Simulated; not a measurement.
A series of calculations on GaPH₄OCl₂

## 1. Relaxation

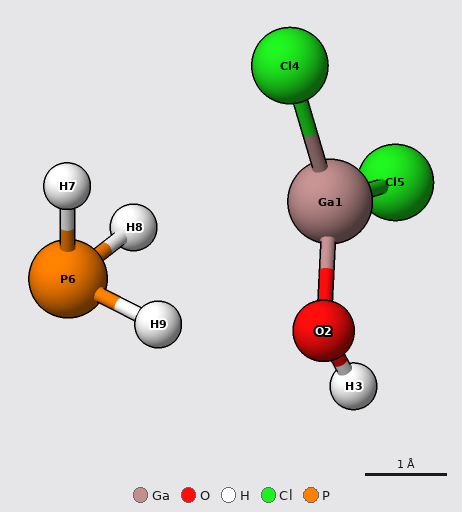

GaPH4OCl2, before the relaxation. A ball-and-stick model, seen face on.

The run was meant to prepare an end point of a later path (reaction) calculation, from a guessed geometry; whether the relaxed structure still is that end point isn't judged here.

The calculation used an electronic-structure code, RKS r2SCAN/def2-SVP.

The input:
```yaml
crystal:
  periodic: [false, false, false]
  atoms:
    - { symbol: Ga, position_ang: [0.110147, -0.150754, 0.106914] }
    - { symbol: O, position_ang: [-0.149249, -0.428922, 1.850309] }
    - { symbol: H, position_ang: [-1.084643, -0.381279, 2.096372] }
    - { symbol: Cl, position_ang: [2.047897, -0.484014, -0.695491] }
    - { symbol: Cl, position_ang: [-1.542071, 0.27056, -1.180962] }
    - { symbol: P, position_ang: [0.771629, 3.001868, 1.438543] }
    - { symbol: H, position_ang: [1.95869, 2.474322, 0.831219] }
    - { symbol: H, position_ang: [-0.006071, 2.856418, 0.236912] }
    - { symbol: H, position_ang: [0.375772, 1.725902, 1.943984] }
basis:
  gaussian: { orbitals: def2-SVP }
hamiltonian:
  xc: r2scan
relax:
  f_tol: 0.03
  max_steps: 50
output:
  orbitals: {}
```

Run as
```bash
dft run input.yaml --threads 4 --pin off --max-ram 5120MiB --backend cpu --events-out ev --progress --plain --runs-dir out
```

### What does the optimiser find from here?

The largest move after the best rigid fit is that of Cl5, 0.24 Å. Largest moves by element: Cl 0.24 Å, H 0.23 Å, O 0.19 Å, P 0.17 Å, Ga 0.12 Å. Some distances before and after: Ga1–P6 3.486 → 3.348 Å, Ga1–O2 1.784 → 1.774 Å, P6–H8 1.439 → 1.430 Å, P6–H7 1.434 → 1.428 Å. The energy falls by 5.56 kJ/mol in 9 geometry steps. Largest force component: 0.28 eV/Å at the start, 0.011 eV/Å at the end. Cost: 36 s on 4 threads of Arm Neoverse V2, with other jobs on the host, peak memory 0.22 GiB.

History of the run:

```json
{"step": "0", "E − E(0), kJ/mol": "0.00", "largest force component, eV/Å": "0.2766"}
{"step": "1", "E − E(0), kJ/mol": "-1.92", "largest force component, eV/Å": "0.5866"}
{"step": "2", "E − E(0), kJ/mol": "-3.32", "largest force component, eV/Å": "0.7633"}
{"step": "3", "E − E(0), kJ/mol": "-4.04", "largest force component, eV/Å": "0.5625"}
{"step": "4", "E − E(0), kJ/mol": "-4.96", "largest force component, eV/Å": "0.2916"}
{"step": "5", "E − E(0), kJ/mol": "-5.26", "largest force component, eV/Å": "0.0550"}
{"step": "6", "E − E(0), kJ/mol": "-5.42", "largest force component, eV/Å": "0.0193"}
{"step": "7", "E − E(0), kJ/mol": "-5.52", "largest force component, eV/Å": "0.0438"}
{"step": "8", "E − E(0), kJ/mol": "-5.54", "largest force component, eV/Å": "0.0368"}
{"step": "9", "E − E(0), kJ/mol": "-5.56", "largest force component, eV/Å": "0.0109"}
```

Final geometry:

```xyz
9

Ga    0.1403   -0.0646    0.1882
O    -0.1857   -0.6128    1.8436
H    -1.1200   -0.5391    2.0850
Cl    2.0906   -0.3792   -0.6054
Cl   -1.4685    0.4902   -1.1141
P     0.8199    3.0278    1.2777
H     1.9016    2.3009    0.6950
H    -0.0750    2.7472    0.1977
H     0.3788    1.9138    2.0600
```

After the run, drawn alike:

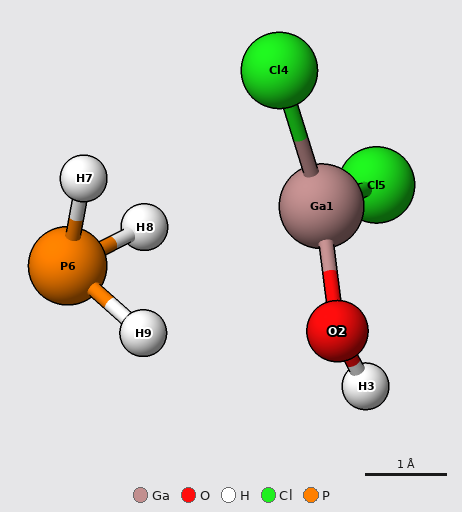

Limits of the set-up: the start holds two separate molecules, 2.2 Å apart at their closest, whose relative position is a soft coordinate and is computed without a dispersion correction.

## 2. Relaxation

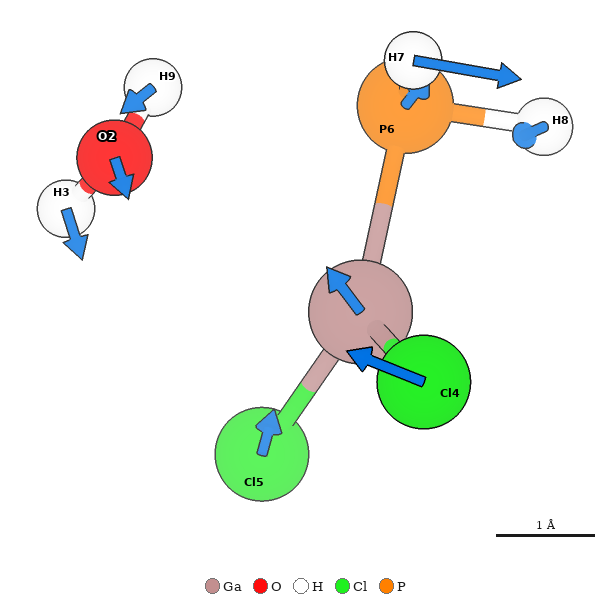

This is a relaxation of GaPH₄OCl₂. The starting structure is drawn; blue arrows show the displacements, at their true length. The two geometries are superimposed by the best rigid fit.

A ball-and-stick model, seen face on.

The run was meant to prepare an end point of a later path (reaction) calculation, from a guessed geometry; whether the relaxed structure still is that end point isn't judged here.

Computed with an electronic-structure code, RKS r2SCAN/def2-SVP. Set-up: no spin polarisation; force threshold 0.03 eV/Å; at most 50 steps.

**What did the optimiser do to the structure, and how much energy did it gain?**

After 17 accepted moves (18 points after the start) the energy has fallen by 0.617 eV. Largest force component: 0.8 eV/Å at the start, 0.0091 eV/Å at the end. The line search rejected the trial step at point 9 of the run, counted from 0. The forces were under the threshold at step 13 (counted from 0), but the run went on from there. The largest move after the best rigid fit is that of an H atom, 1.13 Å. By element the largest moves are H 1.13 Å, Cl 0.88 Å, Ga 0.60 Å, P 0.50 Å, O 0.46 Å. Near-neighbour distances that change, for instance: Ga–O 2.974 → 2.120 Å, Cl–Ga 2.154 → 2.193 Å, Ga–P 2.295 → 2.317 Å, Cl–Ga 2.147 → 2.163 Å. New bonds form, among them: Ga–O (2.97 → 2.12 Å). Bond angles that change, for instance: Ga–P–H 89.1° → 93.7°, H–O–H 102.7° → 106.1°, Cl–Ga–P 121.1° → 118.4°. Among other motions, groups turn about Ga–P by about 55°. The run took 65 s on 4 threads of Arm Neoverse V2 (shared host), peak memory 0.23 GiB.

Limits of the set-up: the start holds two separate molecules, 2.6 Å apart at their closest, whose relative position is a soft coordinate and is computed without a dispersion correction.

## 3. Path

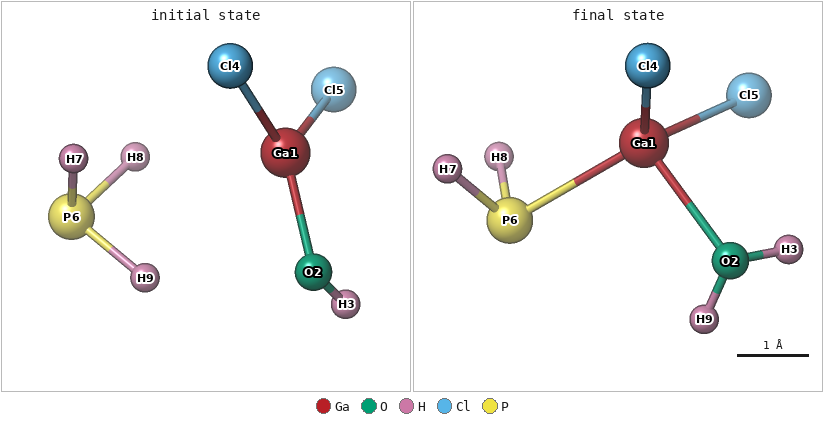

The two relaxed end points of a path for GaPH4OCl2, made up at the start of GaHOCl2 and PH$_{3}$. A ball-and-stick model, seen at a tilt.

Method: RKS r2SCAN/def2-SVP.

Run with 5 movable images; climbing image; force threshold 0.05 eV/Å; iteration limit 60.

Start:
```xyz
9

Ga    0.1415   -0.0643    0.1874
O    -0.1858   -0.6138    1.8421
H    -1.1204   -0.5408    2.0827
Cl    2.0928   -0.3773   -0.6045
Cl   -1.4664    0.4902   -1.1161
P     0.8181    3.0278    1.2795
H     1.9009    2.3020    0.6974
H    -0.0756    2.7473    0.1985
H     0.3769    1.9130    2.0607
```

End:
```xyz
9

Ga    0.4101    0.6698    0.1863
O    -0.1750   -0.2353    2.0124
H    -1.0508   -0.6125    1.8130
Cl    1.9621   -0.6973   -0.4452
Cl   -1.5614    0.2453   -0.6758
P     0.8514    2.8240    0.9168
H     2.1533    2.8559    0.3322
H     0.2112    3.4065   -0.2188
H    -0.3188    0.4277    2.7070
```

> Predict the minimum-energy path and its barrier.

Forward barrier 0.61 eV, backward barrier 1.33 eV, with image 2 at the top; the reaction energy is −0.73 eV. Breaking: P6–H9 (1.43 → 1.64 at the top → 3.21 Å). Forming: Ga1–P6 (3.35 → 2.63 at the top → 2.32 Å), O2–H9 (2.60 → 1.38 at the top → 0.97 Å). The band is converged. At the top, the vibrational analysis gives one imaginary mode (957i cm⁻¹), as a transition state must have.

Energies of the converged images:

```json
{"image": "0", "path (Å)": "0.00", "E (eV)": "0.000"}
{"image": "1", "path (Å)": "0.58", "E (eV)": "0.134"}
{"image": "2", "path (Å)": "1.16", "E (eV)": "0.605"}
{"image": "3", "path (Å)": "1.64", "E (eV)": "-0.059"}
{"image": "4", "path (Å)": "2.13", "E (eV)": "-0.527"}
{"image": "5", "path (Å)": "2.62", "E (eV)": "-0.690"}
{"image": "6", "path (Å)": "3.10", "E (eV)": "-0.729"}
```

The geometry at the top of the path:

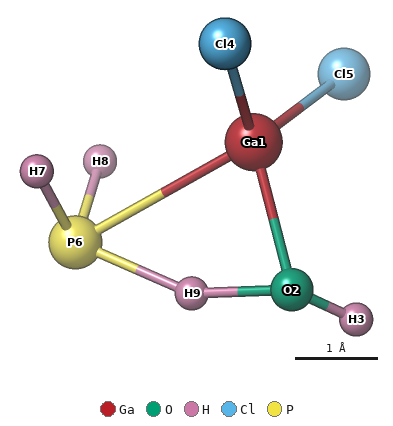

Limits of the set-up: the start holds two separate molecules, 2.6 Å apart at their closest, whose relative position is a soft coordinate and is computed without a dispersion correction.

The run took 3.8 min on 4 threads of Arm Neoverse V2 (shared host), peak memory 0.23 GiB.
